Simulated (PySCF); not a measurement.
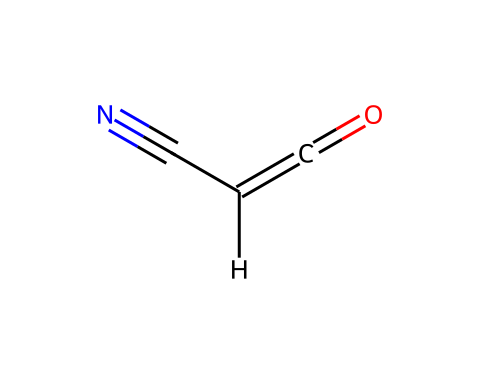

The drawing above gives the connectivity. The geometry was computed by an optimisation with PBE0-D3(BJ)/def2-TZVP. No frequency run is at hand to confirm it as a minimum.

Describe the 3D structure.

Formula C3HNO. As SMILES it reads `N#CC=C=O`. It has no ring. Among its groups: nitrile. This geometry has Cs symmetry. All atoms lie on one plane. Coordination: 2 C linear; 1 C trigonal planar.

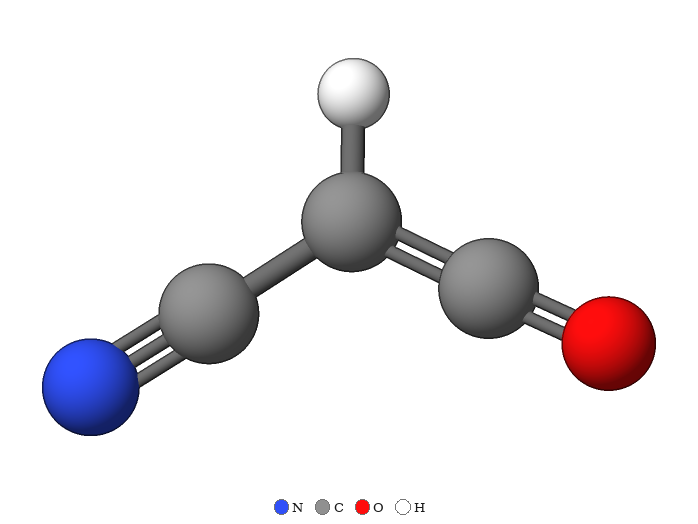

Run time: the PBE0-D3(BJ)/def2-TZVP geometry optimisation behind this needed 69 s of wall time on one thread of Arm Neoverse N1. Shared host.
